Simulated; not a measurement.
# How the lattice of C takes up heat

A single layer of C with a hexagonal cell, flat, a = 2.459 Å in the plane. The phonons behind the curve were computed with PBEsol by density-functional perturbation theory on 7 × 7 × 1 wavevectors (a plane-wave cutoff of 420 eV and 21 × 21 × 1 k-points).

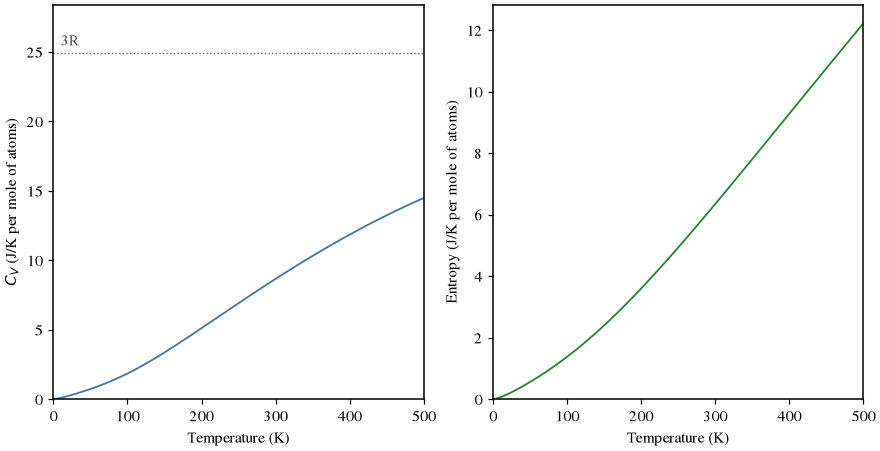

At 300 K the heat capacity is 8.7 J/K per mole of atoms, 35 % of the classical 3R = 24.9. It passes half of the classical value at 422 K. The highest phonon frequency is 1625 cm⁻¹, which corresponds to 2338 K: far below that temperature the stiffest modes are hardly excited. The vibrational entropy at 300 K is 6.5 J/K per mole of atoms. All of this is harmonic, at constant volume.

The run (DFPT phonons, PBEsol, C, 2 atoms, k-mesh 21×21×1, cutoff 420 eV, q-mesh 7×7×1) took 1.7 min on 8 threads of Arm Neoverse V1, shared host.
